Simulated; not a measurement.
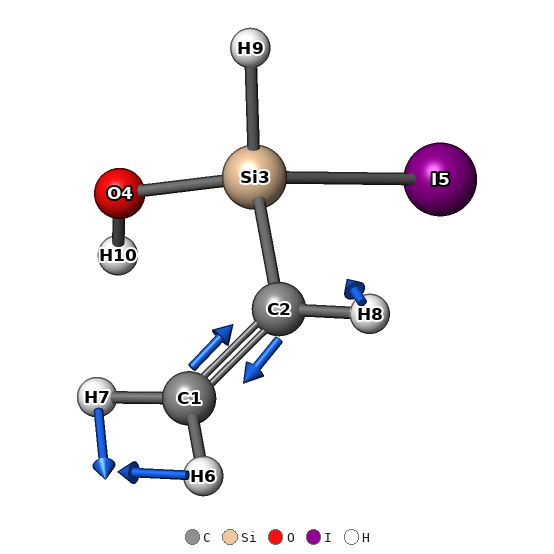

The arrows show one normal mode. Harmonic vibrations computed with RKS PBE0-D4/def2-TZVP, core potentials on I at a stationary point of the same level.

**Estimate its harmonic wavenumber.**

1666 cm⁻¹; it is mode 19 of 24 counted from the lowest.

A run of the PBE0-D4/def2-TZVP vibrational analysis behind this (10 atoms in its input) took 2.5 min of wall time on 4 threads of Arm Neoverse V2. The host was shared, and the program was a development build.
